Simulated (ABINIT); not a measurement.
# GaF: effective mass calculation (part 1 of 3)

GaF (F-43m, 2 atoms in the cell), computed with Kohn-Sham DFT of a periodic cell, revPBE, spin-orbit coupling, unnamed-code PAW PBE default generated set, frozen core, no spin polarisation (ABINIT 10.8.3).

The structure was built on a prototype by a generator; it need not be a known phase. The geometry was changed: volume scaled by 1.04.

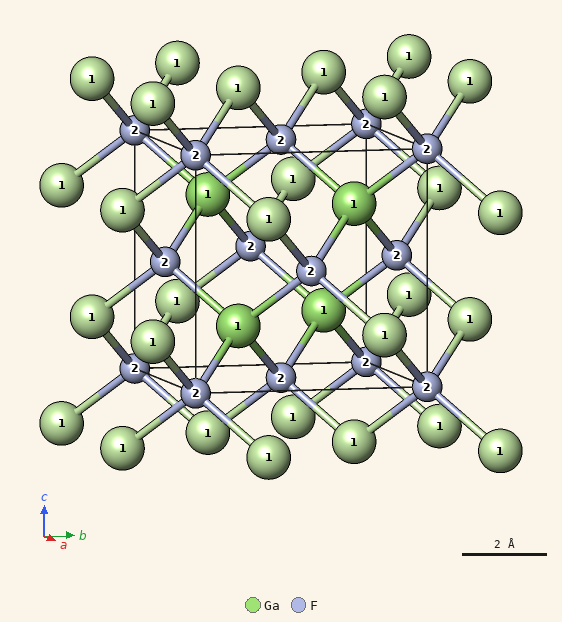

Fig. 1: The structure (ball-and-stick view of the cell 4 times as large as that of the calculation, set on its symmetry axes, seen slightly off an axis; neighbours outside the cell are drawn fainter; atoms are numbered from 1 in the order of the input). An atom can appear more than once, as a periodic image. Near neighbours in the periodic cell (some may lie outside the picture): Ga has 4 F at 2.50 Å; F has 4 Ga at 2.50 Å.

## The input
```
# Datasets
ndtset 3

# Pseudopotentials
pp_dirpath "./"
pseudos "Ga.GGA_PBE-dft.xml, F.GGA_PBE-dft.xml"

# Structure
acell 4.0781603263 4.0781603263 4.0781603263 Angstrom
rprim
     0.0000000000     0.7071067812     0.7071067812
     0.7071067812     0.0000000000     0.7071067812
     0.7071067812     0.7071067812     0.0000000000
ntypat 2
znucl 31 9
natom 2
typat 1 2
chkprim 0
chksymtnons 0
tolsym 1.0e-6
xred
            1/4            1/4            1/4
            0.0            0.0            0.0

# Plane-wave basis
ecut 16.0
pawecutdg 32.0
pawxcdev 0

# Exchange and correlation
ixc 14

# Bands and occupations
occopt 1

# Spin
nspinor 2
nspden 1
pawspnorb 1

# SCF cycle
nstep 80
diemac 6.0

# Output
iomode 3
prteig 0
prtebands 0

# Dataset 1: ground state
kptopt1 4
ngkpt1 6 6 6
nshiftk1 1
shiftk1 0.0 0.0 0.0
nband1 20
tolvrs1 1.0e-11
prtden1 1
prtwf1 0

# Datasets 2 and 3: the band edges
kptopt2 0
nkpt2 2
kpt2
  -1/3 1/2 1/6
  1/2 1/2 0.0
istwfk2 2*1
nband2 26
getden2 1
kptopt3 0
nkpt3 2
kpt3
  -1/3 1/2 1/6
  1/2 1/2 0.0
istwfk3 2*1
nband3 26
getden3 1

# Dataset 2: bands at fixed density
iscf2 -2
nbdbuf2 2
tolwfr2 1.0e-20
nstep2 200

# Dataset 3: effective masses
iscf3 -3
getwfk3 2
rfelfd3 2
rfdir3 1 1 1
nqpt3 1
qpt3 0.0 0.0 0.0
tolwfr3 1.0e-20
nbdbuf3 2
nstep3 200
efmas3 1
efmas_bands3 20 20 21 22
efmas_calc_dirs3 1
efmas_n_dirs3 5
efmas_dirs3
  1 0 0
  0 1 0
  0 0 1
  1 1 0
  1 1 1
efmas_ntheta3 40
prtwf3 0
prtden3 0
prtpot3 0
```

Hardware: 1 thread of Arm Neoverse V1, 24 GiB of memory available, shared host.

Launch command:
```bash
abinit run.abi > log 2>&1
```

## What the program printed
```
.Version 10.8.3 of ABINIT
 DATASET    1 : space group F2 3 (#196); Bravais cF (face-center cubic)
================================================================================
 Values of the parameters that define the memory need for DATASET  1.
     intxc =       0    ionmov =       0      iscf =      17    lmnmax =      30
     lnmax =       8     mgfft =      30  mpssoang =       4    mqgrid =    3001
     natom =       2  nloc_mem =       2    nspden =       1   nspinor =       2
    nsppol =       1      nsym =      12    n1xccc =       1    ntypat =       2
    occopt =       1   xclevel =       2
       mpw =        1002          nfft =       27000          nkpt =          25
 PAW method is used; the additional fine FFT grid is defined by:
   mgfftf=        40    nfftf =     64000
================================================================================
================================================================================

 DATASET    2 : space group F2 3 (#196); Bravais cF (face-center cubic)
================================================================================
 Values of the parameters that define the memory need for DATASET  2.
     intxc =       0    ionmov =       0      iscf =      -2    lmnmax =      30
     lnmax =       8     mgfft =      30  mpssoang =       4    mqgrid =    3001
     natom =       2  nloc_mem =       2    nspden =       1   nspinor =       2
    nsppol =       1      nsym =      12    n1xccc =       1    ntypat =       2
    occopt =       1   xclevel =       2
       mpw =         996          nfft =       27000          nkpt =           2
 PAW method is used; the additional fine FFT grid is defined by:
   mgfftf=        40    nfftf =     64000
================================================================================
================================================================================

 DATASET    3 : space group F2 3 (#196); Bravais cF (face-center cubic)
================================================================================
 Values of the parameters that define the memory need for DATASET  3 (RF).
     intxc =       0      iscf =      -3    lmnmax =      30     lnmax =       8
     mgfft =      30  mpssoang =       4    mqgrid =    3001     natom =       2
  nloc_mem =       2    nspden =       1   nspinor =       2    nsppol =       1
      nsym =      12    n1xccc =       1    ntypat =       2    occopt =       1
   xclevel =       2
      nfft =       27000          nkpt =           2
================================================================================
================================================================================

--------------------------------------------------------------------------------
------------- Echo of variables that govern the present computation ------------
--------------------------------------------------------------------------------
 -outvars: echo values of preprocessed input variables --------
            acell      7.7066061142E+00  7.7066061142E+00  7.7066061142E+00 Bohr
              amu      6.97230000E+01  1.89984032E+01
          chkprim           0
      chksymtnons           0
           diemac      6.00000000E+00
             ecut      1.60000000E+01 Hartree
           getden1          0
           getden2          1
           getden3          1
           getwfk1          0
           getwfk2          0
           getwfk3          2
             iscf1         17
             iscf2         -2
             iscf3         -3
              ixc          14
           jdtset        1    2    3
           kptopt1          4
           kptopt2          0
           kptopt3          0
         kptrlatt        6    0    0      0    6    0      0    0    6
          kptrlen1     4.62396367E+01
          kptrlen2     3.00000000E+01
          kptrlen3     3.00000000E+01
            natom           2
            nband1         20
            nband2         26
            nband3         26
           nbdbuf1          0
           nbdbuf2          2
           nbdbuf3          2
           ndtset           3
            ngfft          30      30      30
          ngfftdg          40      40      40
             nkpt1         25
             nkpt2          2
             nkpt3          2
             nqpt1          0
             nqpt2          0
             nqpt3          1
          nspinor           2
            nstep1         80
            nstep2        200
            nstep3        200
             nsym          12
           ntypat           2
        optdriver1          0
        optdriver2          0
        optdriver3          1
        pawcpxocc           2
        pawecutdg      3.20000000E+01 Hartree
        pawspnorb           1
         pawxcdev           0
           prtden1          1
           prtden2          1
           prtden3          0
        prtebands           0
           prteig           0
            prtwf1          0
            prtwf2          1
            prtwf3          0
           rfelfd1          0
           rfelfd2          0
           rfelfd3          2
            rprim      0.0000000000E+00  7.0710678120E-01  7.0710678120E-01
                       7.0710678120E-01  0.0000000000E+00  7.0710678120E-01
                       7.0710678120E-01  7.0710678120E-01  0.0000000000E+00
           shiftk1     0.00000000E+00  0.00000000E+00  0.00000000E+00
           shiftk2     5.00000000E-01  5.00000000E-01  5.00000000E-01
           shiftk3     5.00000000E-01  5.00000000E-01  5.00000000E-01
          spgroup         196
           tolsym      1.00000000E-06
           tolvrs1     1.00000000E-11
           tolvrs2     0.00000000E+00
           tolvrs3     0.00000000E+00
           tolwfr1     0.00000000E+00
           tolwfr2     1.00000000E-20
           tolwfr3     1.00000000E-20
            typat      1  2
           useylm           1
           xangst      1.4418474108E+00  1.4418474108E+00  1.4418474108E+00
                       0.0000000000E+00  0.0000000000E+00  0.0000000000E+00
            xcart      2.7246967217E+00  2.7246967217E+00  2.7246967217E+00
                       0.0000000000E+00  0.0000000000E+00  0.0000000000E+00
             xred      2.5000000000E-01  2.5000000000E-01  2.5000000000E-01
                       0.0000000000E+00  0.0000000000E+00  0.0000000000E+00
            znucl       31.00000    9.00000

================================================================================

 chkinp: Checking input parameters for consistency, jdtset=   1.

 chkinp: Checking input parameters for consistency, jdtset=   2.

 chkinp: Checking input parameters for consistency, jdtset=   3.

================================================================================
== DATASET  1 ==================================================================

--- !DatasetInfo
iteration_state: {dtset: 1, }
dimensions: {natom: 2, nkpt: 25, mband: 20, nsppol: 1, nspinor: 2, nspden: 1, mpw: 1002, }
cutoff_energies: {ecut:  16.0, pawecutdg:  32.0, }
electrons: {nelect:   2.00000000E+01, charge:   0.00000000E+00, occopt:   1.00000000E+00, tsmear:   1.00000000E-02, }
meta: {optdriver: 0, ionmov: 0, optcell: 0, iscf: 17, paral_kgb: 0, }
...

 Exchange-correlation functional for the present dataset will be:
  GGA: revPBE functional - ixc=14
  Zhang and Yang, PRL 80, 890 (1998)

 Real(R)+Recip(G) space primitive vectors, cartesian coordinates (Bohr,Bohr^-1):
 R(1)=  0.0000000  5.4493934  5.4493934  G(1)= -0.0917533  0.0917533  0.0917533
 R(2)=  5.4493934  0.0000000  5.4493934  G(2)=  0.0917533 -0.0917533  0.0917533
 R(3)=  5.4493934  5.4493934  0.0000000  G(3)=  0.0917533  0.0917533 -0.0917533
 Unit cell volume ucvol=  3.2364916E+02 bohr^3
 Angles (23,13,12)=  6.00000000E+01  6.00000000E+01  6.00000000E+01 degrees

 Coarse grid specifications (used for wave-functions):

 getcut: wavevector=  0.0000  0.0000  0.0000  ngfft=  30  30  30
         ecut(hartree)=     16.000   => boxcut(ratio)=   2.16429

 Fine grid specifications (used for densities):

 getcut: wavevector=  0.0000  0.0000  0.0000  ngfft=  40  40  40
         ecut(hartree)=     32.000   => boxcut(ratio)=   2.03825

--- Pseudopotential description ------------------------------------------------
- pspini: atom type   1  psp file is ./Ga.GGA_PBE-dft.xml
 Pseudopotential format is: paw10
 basis_size (lnmax)=  8 (lmn_size= 30), orbitals=   0   0   1   1   2   2   2   3
 Spheres core radius: rc_sph= 2.63805767
 Shapefunction is NUMERIC type: directly read from atomic data file
 Radius for shape functions =  2.63805767
 Compensation charge density is not taken into account in XC energy/potential

- pspini: atom type   2  psp file is ./F.GGA_PBE-dft.xml
 Pseudopotential format is: paw10
 basis_size (lnmax)=  5 (lmn_size= 13), orbitals=   0   0   1   1   2
 Spheres core radius: rc_sph= 1.81224735
 Shapefunction is NUMERIC type: directly read from atomic data file
 Radius for shape functions =  1.81224735
 Compensation charge density is not taken into account in XC energy/potential

   6.33858032E+02                                ecore*ucvol(ha*bohr**3)
--------------------------------------------------------------------------------

================================================================================

--- !BeginCycle
iteration_state: {dtset: 1, }
solver: {iscf: 17, nstep: 80, nline: 4, wfoptalg: 10, }
tolerances: {tolvrs: 1.00E-11, }
...

     iter   Etot(hartree)      deltaE(h)  residm     nres2
 ETOT  1  -103.29057235061    -1.033E+02 5.286E-01 5.721E+00
 ETOT  2  -103.41724628302    -1.267E-01 1.382E-02 3.308E+00
 ETOT  3  -103.41426068815     2.986E-03 2.545E-03 2.185E-01
 ETOT  4  -103.41456635544    -3.057E-04 4.349E-04 1.609E-01
 ETOT  5  -103.41462851962    -6.216E-05 6.208E-05 5.004E-03
 ETOT  6  -103.41480067438    -1.722E-04 3.170E-05 8.551E-03
 ETOT  7  -103.41479611607     4.558E-06 1.009E-05 9.123E-05
 ETOT  8  -103.41481425551    -1.814E-05 5.808E-06 3.692E-03
 ETOT  9  -103.41480337468     1.088E-05 3.034E-06 8.773E-05
 ETOT 10  -103.41480381040    -4.357E-07 8.230E-08 9.474E-06
 ETOT 11  -103.41480382050    -1.010E-08 1.308E-08 2.552E-07
 ETOT 12  -103.41480382097    -4.675E-10 1.374E-09 2.110E-07
 ETOT 13  -103.41480382063     3.373E-10 1.263E-10 4.527E-10
 ETOT 14  -103.41480382064    -8.200E-12 6.650E-12 8.912E-11
 ETOT 15  -103.41480382064    -1.393E-12 4.818E-13 6.624E-11
 ETOT 16  -103.41480382064     2.132E-13 6.103E-14 2.379E-12

 At SCF step   16       nres2   =  2.38E-12 < tolvrs=  1.00E-11 =>converged.

 Cartesian components of stress tensor (hartree/bohr^3)
  sigma(1 1)= -1.14798700E-05  sigma(3 2)=  0.00000000E+00
  sigma(2 2)= -1.14798700E-05  sigma(3 1)=  0.00000000E+00
  sigma(3 3)= -1.14798700E-05  sigma(2 1)=  0.00000000E+00

--- !ResultsGS
iteration_state: {dtset: 1, }
comment   : Summary of ground state results
lattice_vectors:
- [  0.0000000,   5.4493934,   5.4493934, ]
- [  5.4493934,   0.0000000,   5.4493934, ]
- [  5.4493934,   5.4493934,   0.0000000, ]
lattice_lengths: [   7.70661,    7.70661,    7.70661, ]
lattice_angles: [ 60.000,  60.000,  60.000, ] # degrees, (23, 13, 12)
lattice_volume:   3.2364916E+02
convergence: {deltae:  2.132E-13, res2:  2.379E-12, residm:  6.103E-14, diffor: null, }
etotal    :  -1.03414804E+02
entropy   :   0.00000000E+00
fermie    :  -2.65512919E-02
cartesian_stress_tensor: # hartree/bohr^3
- [ -1.14798700E-05,   0.00000000E+00,   0.00000000E+00, ]
- [  0.00000000E+00,  -1.14798700E-05,   0.00000000E+00, ]
- [  0.00000000E+00,   0.00000000E+00,  -1.14798700E-05, ]
pressure_GPa:   3.3775E-01
xred      :
- [  2.5000E-01,   2.5000E-01,   2.5000E-01, Ga]
- [  0.0000E+00,   0.0000E+00,   0.0000E+00,  F]
cartesian_forces: # hartree/bohr
- [ -0.00000000E+00,  -0.00000000E+00,  -0.00000000E+00, ]
- [ -0.00000000E+00,  -0.00000000E+00,  -0.00000000E+00, ]
force_length_stats: {min:   0.00000000E+00, max:   0.00000000E+00, mean:   0.00000000E+00, }
...

 Integrated electronic density in atomic spheres:
 ------------------------------------------------
 Atom  Sphere_radius  Integrated_density
    1        2.63806         11.66467219
    2        1.81225          6.63934048

================================================================================

 ----iterations are completed or convergence reached----

 Mean square residual over all n,k,spin=   41.315E-16; max=  61.030E-15
 reduced coordinates (array xred) for    2 atoms
       0.250000000000      0.250000000000      0.250000000000
       0.000000000000      0.000000000000      0.000000000000
 rms dE/dt=  0.0000E+00; max dE/dt=  0.0000E+00; dE/dt below (all hartree)
    1       0.000000000000      0.000000000000      0.000000000000
    2       0.000000000000      0.000000000000      0.000000000000

 cartesian coordinates (angstrom) at end:
    1      1.44184741077377     1.44184741077377     1.44184741077377
    2      0.00000000000000     0.00000000000000     0.00000000000000

 cartesian forces (hartree/bohr) at end:
    1     -0.00000000000000    -0.00000000000000    -0.00000000000000
    2     -0.00000000000000    -0.00000000000000    -0.00000000000000
 frms,max,avg= 0.0000000E+00 0.0000000E+00   0.000E+00  0.000E+00  0.000E+00 h/b

 cartesian forces (eV/Angstrom) at end:
    1     -0.00000000000000    -0.00000000000000    -0.00000000000000
    2     -0.00000000000000    -0.00000000000000    -0.00000000000000
 frms,max,avg= 0.0000000E+00 0.0000000E+00   0.000E+00  0.000E+00  0.000E+00 e/A
 length scales=  7.706606114250  7.706606114250  7.706606114250 bohr
              =  4.078160326300  4.078160326300  4.078160326300 angstroms
 Fermi (or HOMO) energy (hartree) =  -0.02655   Average Vxc (hartree)=  -0.26404
 Eigenvalues (hartree) for nkpt=  25  k points:
 kpt#   1, nband= 20, wtk=  0.00463, kpt=  0.0000  0.0000  0.0000 (reduced coord)
  -0.82079   -0.82079   -0.52944   -0.52944   -0.52944   -0.52944   -0.51277   -0.51277
  -0.51239   -0.51239   -0.51239   -0.51239   -0.16426   -0.16426   -0.13809   -0.13809
  -0.13601   -0.13601   -0.13601   -0.13601
 prteigrs : prtvol=0 or 1, do not print more k-points.

--- !EnergyTerms
iteration_state     : {dtset: 1, }
comment             : Components of total free energy in Hartree
kinetic             :  1.16757154716616E+01
hartree             :  4.74354158111870E+01
xc                  : -5.48691659120146E+00
Ewald energy        : -5.25495309980008E+01
psp_core            :  1.95847263486011E+00
local_psp           : -1.09741126668983E+02
PAW spherical_terms :  3.29316672794474E+00
total_energy        : -1.03414803612532E+02
total_energy_eV     : -2.81406016465289E+03
...

--- !EnergyTermsDC
iteration_state     : {dtset: 1, }
comment             : '"Double-counting" decomposition of free energy'
band_energy         : -7.92300901846629E+00
Ewald energy        : -5.25495309980008E+01
psp_core            :  1.95847263486011E+00
xc_dc               : -4.70728399608632E+01
PAW spherical_terms :  2.17210352182979E+00
total_energy_dc     : -1.03414803820640E+02
total_energy_dc_eV  : -2.81406017031580E+03
...

--- !EnergyTermsWithPAWCore
iteration_state     : {dtset: 1, }
comment             : 'Components of total free energy, including PAW core contributions'
Total energy        : -2.02312147337121E+03
Total energy DC     : -2.02312147357932E+03
Total energy (eV)   : -5.50519398344423E+04
Total energy DC (eV): -5.50519398401052E+04
...

 Cartesian components of stress tensor (hartree/bohr^3)
  sigma(1 1)= -1.14798700E-05  sigma(3 2)=  0.00000000E+00
  sigma(2 2)= -1.14798700E-05  sigma(3 1)=  0.00000000E+00
  sigma(3 3)= -1.14798700E-05  sigma(2 1)=  0.00000000E+00

-Cartesian components of stress tensor (GPa)         [Pressure=  3.3775E-01 GPa]
- sigma(1 1)= -3.37749435E-01  sigma(3 2)=  0.00000000E+00
- sigma(2 2)= -3.37749435E-01  sigma(3 1)=  0.00000000E+00
- sigma(3 3)= -3.37749435E-01  sigma(2 1)=  0.00000000E+00

================================================================================
== DATASET  2 ==================================================================
```

Time and hardware: the ABINIT run behind this (2 atoms in its input) took 1.7 min of wall time on one thread of Arm Neoverse V1. The machine was shared, so the time is rough.
